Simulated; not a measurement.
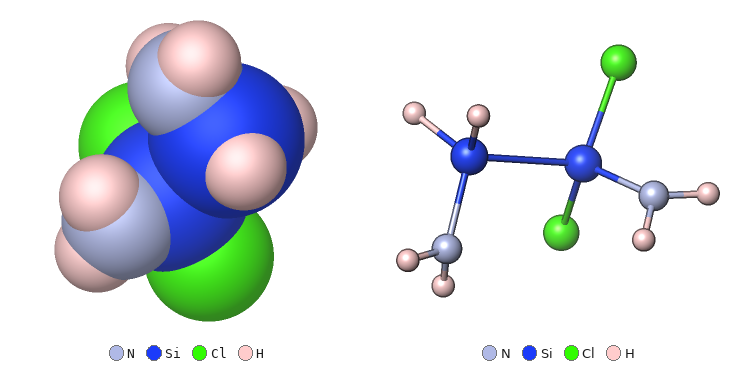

The same structure drawn twice, from different directions.

The computed structure is the end point of a PBE0-D4/def2-TZVP optimisation. No frequency run is at hand to confirm it as a minimum.

### What is the molecular formula?

Cl₂H₆N₂Si₂, 12 atoms: 2 chlorine, 6 hydrogen, 2 nitrogen and 2 silicon.

### Does it have rings?

It has no ring.

### How many bonds of each kind are drawn?

4 N–H, 2 N–Si, 2 Cl–Si, 2 Si–H, 1 Si–Si.

Time and hardware: the PBE0-D4/def2-TZVP relaxation behind this needed 57 s of wall time on one NVIDIA H100 GPU, with 2 threads of AMD EPYC 7R13. Shared host and GPU; development build.
